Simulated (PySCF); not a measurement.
# C₂H₇FOSi₂: NMR shifts at several levels of theory, part 2 of 2

PySCF 2.14.0. Atoms count from 0. Earlier steps stand in the parts before.

## Step 8: NMR shieldings: PBE0/cc-pVTZ

Job settings and geometry (Å):

```
{"job": {"kind": "nmr", "xc": "PBE0", "basis": "cc-pVTZ", "pop": true}, "charge": 0, "multiplicity": 1}
O     -1.172427    -1.501044    -1.316073
Si    -0.023578    -0.307233    -1.165816
C     -0.645919     1.223558    -0.216011
Si     0.138591     0.450929     1.306679
F     -0.975891    -0.503792     2.032565
C      1.232798    -0.632302     0.229512
H     -1.629493    -1.757177    -0.508286
H      0.512441    -0.095997    -2.537593
H     -0.086370     2.122977    -0.530569
H     -1.719361     1.461507    -0.218782
H      0.734548     1.309767     2.368858
H      2.188198    -0.122641     0.008295
H      1.451985    -1.664892     0.537058
```

Method: GIAO PBE0/cc-pVTZ NMR shielding, non-relativistic, gas phase.

Output:

```text
coarse grid: 11936 points
cycle   1  E = -834.0389676767  dE =  5.885e-01  |g| = 9.607e-01  |ddm| = 6.752e+00
cycle   2  E = -833.8436402775  dE =  1.953e-01  |g| = 1.437e+00  |ddm| = 3.075e+00
cycle   3  E = -834.2036241454  dE = -3.600e-01  |g| = 1.398e-01  |ddm| = 1.894e+00
cycle   4  E = -834.2073118881  dE = -3.688e-03  |g| = 5.054e-02  |ddm| = 2.654e-01
cycle   5  E = -834.2079225776  dE = -6.107e-04  |g| = 6.798e-03  |ddm| = 8.386e-02
cycle   6  E = -834.2079318415  dE = -9.264e-06  |g| = 2.014e-03  |ddm| = 1.274e-02
final grid: 106688 points
cycle   7  E = -834.2080467119  dE = -5.331e-05  |g| = 9.249e-03  |ddm| = 8.655e-02
cycle   8  E = -834.2080262001  dE =  2.051e-05  |g| = 1.367e-02  |ddm| = 3.030e-02
cycle   9  E = -834.2080637977  dE = -3.760e-05  |g| = 1.062e-03  |ddm| = 1.799e-02
cycle  10  E = -834.2080639843  dE = -1.866e-07  |g| = 2.586e-04  |ddm| = 1.661e-03
cycle  11  E = -834.2080639986  dE = -1.437e-08  |g| = 4.813e-05  |ddm| = 4.459e-04
cycle  12  E = -834.2080639990  dE = -3.606e-10  |g| = 2.086e-05  |ddm| = 7.627e-05
converged SCF energy = -834.2080639990

GIAO shielding tensors (ppm)
atom      isotropic    diamagn.    paramagn.     s11        s22        s33       span
  0 O      289.099     378.388     -89.289    278.500    289.578    299.218     20.718
  1 Si     350.273     888.527    -538.253    319.328    338.367    393.125     73.797
  2 C      173.555     246.912     -73.356    162.363    173.660    184.643     22.280
  3 Si     328.655     888.304    -559.649    290.051    320.348    375.566     85.515
  4 F      363.220     465.424    -102.204    352.681    365.722    371.256     18.574
  5 C      173.488     246.946     -73.458    162.321    173.611    184.531     22.210
  6 H       30.144      32.694      -2.550     22.073     27.374     40.985     18.913
  7 H       25.527      28.927      -3.401     22.306     23.560     30.715      8.409
  8 H       30.787      30.122       0.665     27.727     28.120     36.513      8.786
  9 H       30.611      30.074       0.537     26.979     27.375     37.479     10.500
 10 H       25.110      28.800      -3.691     21.906     22.998     30.425      8.519
 11 H       30.793      30.121       0.673     27.735     28.135     36.510      8.775
 12 H       30.601      30.052       0.548     26.974     27.348     37.480     10.506
```

It took 38 s on 1 thread of Arm Neoverse V1, shared host; peak memory 1 GiB.

In short: δ C2 13.8, O0 45.7, Si3 31.3, Si1 9.7, H10 6.18, H7 5.76 ppm (means over like atoms).

## Step 9: Shielding tensors: PBE0/aug-cc-pVDZ

The job, as its differences from that of step 8:

```diff
@@ -1,2 +1,2 @@
-{"job": {"kind": "nmr", "xc": "PBE0", "basis": "cc-pVTZ", "pop": true}, "charge": 0, "multiplicity": 1}
+{"job": {"kind": "nmr", "xc": "PBE0", "basis": "aug-cc-pVDZ", "pop": true}, "charge": 0, "multiplicity": 1}
 O     -1.172427    -1.501044    -1.316073
```

With the program's defaults for keys left out, this is: GIAO PBE0/aug-cc-pVDZ NMR shielding, non-relativistic, gas phase.

Output:

```text
coarse grid: 11936 points
cycle   1  E = -833.9348306704  dE =  6.371e-01  |g| = 8.899e-01  |ddm| = 8.304e+00
cycle   2  E = -833.7448041827  dE =  1.900e-01  |g| = 1.340e+00  |ddm| = 3.206e+00
cycle   3  E = -834.0882904193  dE = -3.435e-01  |g| = 1.385e-01  |ddm| = 1.857e+00
cycle   4  E = -834.0922732446  dE = -3.983e-03  |g| = 4.379e-02  |ddm| = 3.086e-01
cycle   5  E = -834.0927672369  dE = -4.940e-04  |g| = 7.064e-03  |ddm| = 8.954e-02
cycle   6  E = -834.0927792157  dE = -1.198e-05  |g| = 2.102e-03  |ddm| = 2.001e-02
cycle   7  E = -834.0927801894  dE = -9.737e-07  |g| = 7.257e-04  |ddm| = 4.946e-03
final grid: 106688 points
cycle   8  E = -834.1037754411  dE = -1.620e-05  |g| = 7.184e-03  |ddm| = 1.024e-01
cycle   9  E = -834.1037617800  dE =  1.366e-05  |g| = 1.049e-02  |ddm| = 2.957e-02
cycle  10  E = -834.1037883243  dE = -2.654e-05  |g| = 9.547e-04  |ddm| = 1.717e-02
cycle  11  E = -834.1037884959  dE = -1.716e-07  |g| = 1.051e-04  |ddm| = 1.482e-03
cycle  12  E = -834.1037884987  dE = -2.788e-09  |g| = 4.012e-05  |ddm| = 3.367e-04
cycle  13  E = -834.1037884990  dE = -3.722e-10  |g| = 1.487e-05  |ddm| = 1.051e-04
converged SCF energy = -834.1037884990

GIAO shielding tensors (ppm)
atom      isotropic    diamagn.    paramagn.     s11        s22        s33       span
  0 O      297.374     371.102     -73.728    286.430    298.133    307.558     21.129
  1 Si     401.616     880.270    -478.654    373.471    394.347    437.031     63.560
  2 C      181.812     194.902     -13.091    168.441    185.645    191.350     22.909
  3 Si     379.507     882.650    -503.143    338.955    374.258    425.308     86.354
  4 F      379.321     466.950     -87.630    364.888    384.940    388.134     23.246
  5 C      181.758     194.774     -13.016    168.420    185.594    191.260     22.841
  6 H       30.614      32.005      -1.391     22.420     28.073     41.348     18.928
  7 H       25.486      23.422       2.064     21.998     23.533     30.928      8.930
  8 H       30.773      30.208       0.565     27.746     28.078     36.494      8.748
  9 H       30.621      29.832       0.788     26.947     27.416     37.499     10.553
 10 H       25.031      24.594       0.436     21.546     22.951     30.595      9.049
 11 H       30.779      30.161       0.618     27.755     28.089     36.493      8.738
 12 H       30.611      29.853       0.758     26.942     27.391     37.500     10.558
```

Run time: 25 s. Hardware: 1 thread of Arm Neoverse V1, shared host; peak memory 0.94 GiB.

Key values: δ C2 13.3, O0 38.5, Si3 37.2, Si1 15.1, H10 6.36, H7 5.91 ppm (means over like atoms).

## Step 10: Nuclear shieldings: PBE0/IGLO-III

The job, as its differences from that of step 9:

```diff
@@ -1,2 +1,2 @@
-{"job": {"kind": "nmr", "xc": "PBE0", "basis": "aug-cc-pVDZ", "pop": true}, "charge": 0, "multiplicity": 1}
+{"job": {"kind": "nmr", "xc": "PBE0", "basis": "IGLO-III", "pop": true}, "charge": 0, "multiplicity": 1}
 O     -1.172427    -1.501044    -1.316073
```

With the program's defaults for keys left out, this is: GIAO PBE0/IGLO-III NMR shielding, non-relativistic, gas phase.

Output:

```text
coarse grid: 11936 points
cycle   1  E = -834.0463964221  dE =  5.540e-01  |g| = 9.773e-01  |ddm| = 2.762e+00
cycle   2  E = -833.8375246810  dE =  2.089e-01  |g| = 1.472e+00  |ddm| = 1.327e+00
cycle   3  E = -834.2119824494  dE = -3.745e-01  |g| = 1.507e-01  |ddm| = 9.091e-01
cycle   4  E = -834.2159548271  dE = -3.972e-03  |g| = 5.756e-02  |ddm| = 1.193e-01
cycle   5  E = -834.2167281776  dE = -7.734e-04  |g| = 8.253e-03  |ddm| = 4.066e-02
cycle   6  E = -834.2167399972  dE = -1.182e-05  |g| = 2.368e-03  |ddm| = 6.703e-03
cycle   7  E = -834.2167409861  dE = -9.889e-07  |g| = 1.010e-03  |ddm| = 1.996e-03
final grid: 106688 points
cycle   8  E = -834.2257947154  dE = -8.993e-05  |g| = 7.294e-03  |ddm| = 3.731e-02
cycle   9  E = -834.2257847141  dE =  1.000e-05  |g| = 9.637e-03  |ddm| = 1.023e-02
cycle  10  E = -834.2258057894  dE = -2.108e-05  |g| = 1.164e-03  |ddm| = 6.019e-03
cycle  11  E = -834.2258059726  dE = -1.832e-07  |g| = 4.578e-04  |ddm| = 6.801e-04
cycle  12  E = -834.2258060102  dE = -3.758e-08  |g| = 6.700e-05  |ddm| = 2.619e-04
cycle  13  E = -834.2258060110  dE = -8.561e-10  |g| = 1.441e-05  |ddm| = 5.409e-05
converged SCF energy = -834.2258060110

GIAO shielding tensors (ppm)
atom      isotropic    diamagn.    paramagn.     s11        s22        s33       span
  0 O      281.281     386.196    -104.915    276.120    280.849    286.874     10.754
  1 Si     339.051     890.948    -551.897    308.118    325.754    383.282     75.165
  2 C      168.902     256.602     -87.700    156.816    169.668    180.223     23.407
  3 Si     318.078     890.245    -572.166    278.673    310.151    365.411     86.738
  4 F      357.608     471.765    -114.156    352.288    355.812    364.725     12.436
  5 C      168.831     256.584     -87.753    156.774    169.613    180.106     23.332
  6 H       30.286      32.836      -2.550     22.290     27.686     40.884     18.593
  7 H       25.520      28.861      -3.341     22.318     23.640     30.602      8.283
  8 H       30.803      30.220       0.583     27.852     28.182     36.374      8.523
  9 H       30.607      29.898       0.709     27.107     27.421     37.294     10.187
 10 H       25.080      28.803      -3.722     21.915     23.036     30.289      8.374
 11 H       30.810      30.218       0.592     27.861     28.196     36.373      8.512
 12 H       30.598      29.865       0.734     27.104     27.395     37.295     10.191
```

It took 38 s on 1 thread of Arm Neoverse V1, shared host; peak memory 1.1 GiB.

Key values: δ C2 14.9, O0 45.9, Si3 27.3, Si1 6.3, H10 6.29, H7 5.85 ppm (means over like atoms).

## Step 11: NMR shieldings: PBE0/pcSseg-0

The job, as its differences from that of step 10:

```diff
@@ -1,2 +1,2 @@
-{"job": {"kind": "nmr", "xc": "PBE0", "basis": "IGLO-III", "pop": true}, "charge": 0, "multiplicity": 1}
+{"job": {"kind": "nmr", "xc": "PBE0", "basis": "pcSseg-0", "pop": true}, "charge": 0, "multiplicity": 1}
 O     -1.172427    -1.501044    -1.316073
```

Level: GIAO PBE0/pcSseg-0 NMR shielding, non-relativistic, gas phase.

Output:

```text
coarse grid: 11936 points
cycle   1  E = -832.6297796560  dE =  5.683e-01  |g| = 8.677e-01  |ddm| = 3.907e+00
cycle   2  E = -832.4895415382  dE =  1.402e-01  |g| = 1.250e+00  |ddm| = 3.248e+00
cycle   3  E = -832.7718642335  dE = -2.823e-01  |g| = 1.278e-01  |ddm| = 2.131e+00
cycle   4  E = -832.7753536055  dE = -3.489e-03  |g| = 3.964e-02  |ddm| = 2.092e-01
cycle   5  E = -832.7757403384  dE = -3.867e-04  |g| = 4.855e-03  |ddm| = 5.257e-02
cycle   6  E = -832.7757471082  dE = -6.770e-06  |g| = 1.349e-03  |ddm| = 1.054e-02
final grid: 106688 points
cycle   7  E = -832.7942748824  dE = -1.583e-05  |g| = 6.632e-03  |ddm| = 2.057e-02
cycle   8  E = -832.7942689352  dE =  5.947e-06  |g| = 8.766e-03  |ddm| = 1.846e-02
cycle   9  E = -832.7942831544  dE = -1.422e-05  |g| = 6.372e-04  |ddm| = 1.059e-02
cycle  10  E = -832.7942832242  dE = -6.983e-08  |g| = 1.224e-04  |ddm| = 8.334e-04
cycle  11  E = -832.7942832272  dE = -3.023e-09  |g| = 4.199e-05  |ddm| = 2.598e-04
cycle  12  E = -832.7942832276  dE = -3.370e-10  |g| = 1.521e-05  |ddm| = 7.360e-05
converged SCF energy = -832.7942832276

GIAO shielding tensors (ppm)
atom      isotropic    diamagn.    paramagn.     s11        s22        s33       span
  0 O      320.483     396.477     -75.993    257.971    342.914    360.565    102.593
  1 Si     346.104     874.274    -528.170    302.088    336.223    400.001     97.913
  2 C      182.471     270.062     -87.591    168.664    185.621    193.127     24.463
  3 Si     317.205     874.311    -557.107    259.650    306.451    385.513    125.863
  4 F      410.401     471.884     -61.483    349.539    431.451    450.213    100.675
  5 C      182.426     270.114     -87.688    168.659    185.566    193.053     24.394
  6 H       32.050      29.639       2.411     23.776     29.748     42.627     18.851
  7 H       26.587      28.341      -1.754     22.481     23.578     33.704     11.223
  8 H       32.362      33.451      -1.089     28.672     28.894     39.520     10.849
  9 H       32.364      33.068      -0.704     27.935     28.320     40.837     12.901
 10 H       26.384      27.926      -1.542     22.407     23.450     33.295     10.888
 11 H       32.370      33.462      -1.093     28.684     28.910     39.515     10.831
 12 H       32.349      33.067      -0.718     27.922     28.294     40.830     12.908
```

Wall time 6.3 s (1 thread of Arm Neoverse V1, shared host); peak memory 0.5 GiB.

Key values: δ C2 11.1, O0 17.4, Si3 31.3, Si1 2.4, H10 6.45, H7 6.24 ppm (means over like atoms).

## Step 12: Shielding tensors: PBE0/pcSseg-2

The job, as its differences from that of step 11:

```diff
@@ -1,2 +1,2 @@
-{"job": {"kind": "nmr", "xc": "PBE0", "basis": "pcSseg-0", "pop": true}, "charge": 0, "multiplicity": 1}
+{"job": {"kind": "nmr", "xc": "PBE0", "basis": "pcSseg-2", "pop": true}, "charge": 0, "multiplicity": 1}
 O     -1.172427    -1.501044    -1.316073
```

Method: GIAO PBE0/pcSseg-2 NMR shielding, non-relativistic, gas phase.

Output:

```text
coarse grid: 11936 points
cycle   1  E = -834.0605546537  dE =  5.710e-01  |g| = 9.658e-01  |ddm| = 2.624e+00
cycle   2  E = -833.8557065338  dE =  2.048e-01  |g| = 1.447e+00  |ddm| = 1.515e+00
cycle   3  E = -834.2260794312  dE = -3.704e-01  |g| = 1.458e-01  |ddm| = 1.047e+00
cycle   4  E = -834.2300441619  dE = -3.965e-03  |g| = 4.991e-02  |ddm| = 1.219e-01
cycle   5  E = -834.2306459799  dE = -6.018e-04  |g| = 7.966e-03  |ddm| = 4.043e-02
cycle   6  E = -834.2306574595  dE = -1.148e-05  |g| = 2.244e-03  |ddm| = 8.287e-03
cycle   7  E = -834.2306583808  dE = -9.213e-07  |g| = 8.980e-04  |ddm| = 2.275e-03
final grid: 106688 points
cycle   8  E = -834.2330929883  dE = -7.530e-05  |g| = 6.835e-03  |ddm| = 3.025e-02
cycle   9  E = -834.2330832558  dE =  9.732e-06  |g| = 9.356e-03  |ddm| = 1.046e-02
cycle  10  E = -834.2331036648  dE = -2.041e-05  |g| = 1.009e-03  |ddm| = 6.488e-03
cycle  11  E = -834.2331038037  dE = -1.389e-07  |g| = 4.165e-04  |ddm| = 7.551e-04
cycle  12  E = -834.2331038351  dE = -3.147e-08  |g| = 4.850e-05  |ddm| = 2.582e-04
cycle  13  E = -834.2331038355  dE = -3.965e-10  |g| = 1.642e-05  |ddm| = 5.725e-05
converged SCF energy = -834.2331038355

GIAO shielding tensors (ppm)
atom      isotropic    diamagn.    paramagn.     s11        s22        s33       span
  0 O      282.842     382.824     -99.982    277.174    282.051    289.301     12.127
  1 Si     333.987     876.750    -542.763    301.909    321.891    378.160     76.251
  2 C      169.456     256.131     -86.675    157.527    170.197    180.645     23.117
  3 Si     313.004     876.646    -563.642    272.784    305.708    360.521     87.737
  4 F      358.085     469.709    -111.624    354.795    354.997    364.464      9.669
  5 C      169.388     256.123     -86.735    157.485    170.145    180.533     23.049
  6 H       29.938      32.395      -2.457     21.927     27.009     40.876     18.949
  7 H       25.504      28.629      -3.125     22.315     23.548     30.650      8.335
  8 H       30.695      31.481      -0.787     27.659     28.026     36.399      8.740
  9 H       30.477      30.743      -0.266     26.850     27.248     37.334     10.483
 10 H       25.092      28.370      -3.278     21.941     23.014     30.321      8.380
 11 H       30.702      31.480      -0.779     27.668     28.040     36.397      8.729
 12 H       30.467      30.707      -0.240     26.844     27.222     37.335     10.491
```

It took 51 s on 1 thread of Arm Neoverse V1, shared host; peak memory 1.3 GiB.

In short: δ C2 14.7, O0 45.3, Si3 28.3, Si1 7.3, H10 6.15, H7 5.74 ppm (means over like atoms).

## Step 13: Side by side: NMR shifts

Shifts (ppm) of some atoms, chosen among heavy atoms and hydrogens apart, means over like atoms, with basis size and wall time:

```csv
run,C2,H7,H6,O0,Si3,Si1,F4,functions,time
PBE0/6-31G*,12.9,5.89,1.10,31.0,46.6,24.2,-170.0,106,9.9 s
"PBE0/6-311+G(2d,p)",14.6,5.88,0.98,42.2,30.5,8.6,-187.4,220,25 s
PBE0/def2-SVP,12.1,5.60,1.05,41.1,23.1,-0.1,-157.4,127,11 s
PBE0/def2-TZVP,14.1,5.97,0.99,49.1,28.7,7.5,-176.5,240,30 s
PBE0/cc-pVDZ,13.5,5.55,0.87,40.2,29.3,6.7,-177.0,127,12 s
PBE0/cc-pVTZ,13.8,5.76,1.15,45.7,31.3,9.7,-180.6,286,38 s
PBE0/aug-cc-pVDZ,13.3,5.91,0.78,38.5,37.2,15.1,-185.2,209,25 s
PBE0/IGLO-III,14.9,5.85,1.09,45.9,27.3,6.3,-183.0,298,38 s
PBE0/pcSseg-0,11.1,6.24,0.78,17.4,31.3,2.4,-232.0,76,6.3 s
PBE0/pcSseg-2,14.7,5.74,1.31,45.3,28.3,7.3,-182.3,328,51 s
```

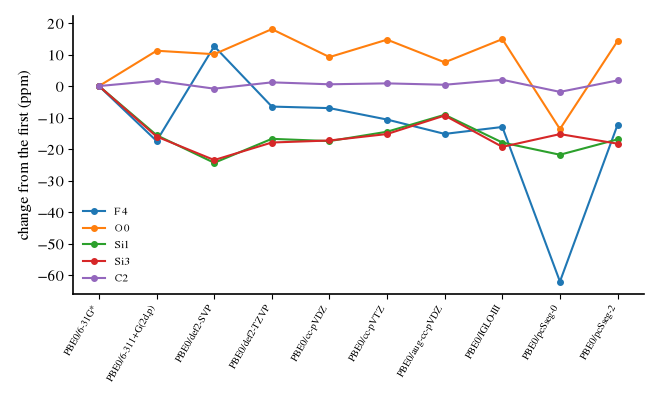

How five of the tabulated atoms move from run to run.

## Step 14: What came out

What follows sums up all 2 parts.

| quantity | value |
| --- | --- |
| point group | Cs |
| rotational constants (main isotopes) | 3.55, 1.85, 1.69 GHz |
| ¹³C shifts against TMS (PBE0/6-31G*, means over atoms taken as alike) | 12.9 ppm |
| ¹H shifts against TMS (PBE0/6-31G*, means over atoms taken as alike) | 6.23, 5.89, 1.10, 0.57, 0.30 ppm |
| ¹⁷O shifts against H2O (PBE0/6-31G*) | 31.0 ppm |
| ²⁹Si shifts against TMS (PBE0/6-31G*) | 46.6, 24.2 ppm |
| ¹⁹F shifts against CFCl3 (PBE0/6-31G*) | -170.0 ppm |
| range of the shift of F4 | -232.0 to -157.4 ppm |

In words: Single values in the summary come from the first run of each kind that ended normally (PBE0/6-31G*), which need not be the best level. Relaxing lowered the energy by 0.242 eV in 17 steps; the close pair that moved most is C2–Si3, from 1.933 to 1.879 Å. No frequency check was run at this level, so the end point may be a saddle. At PBE0/6-31G*: The widest tensor belongs to Si3: span 77 ppm, with a paramagnetic part of -509 ppm. Across the 10 runs the shift of F4 moves most, between -232.0 (PBE0/pcSseg-0) and -157.4 ppm (PBE0/def2-SVP). Part of that comes from the computed reference.
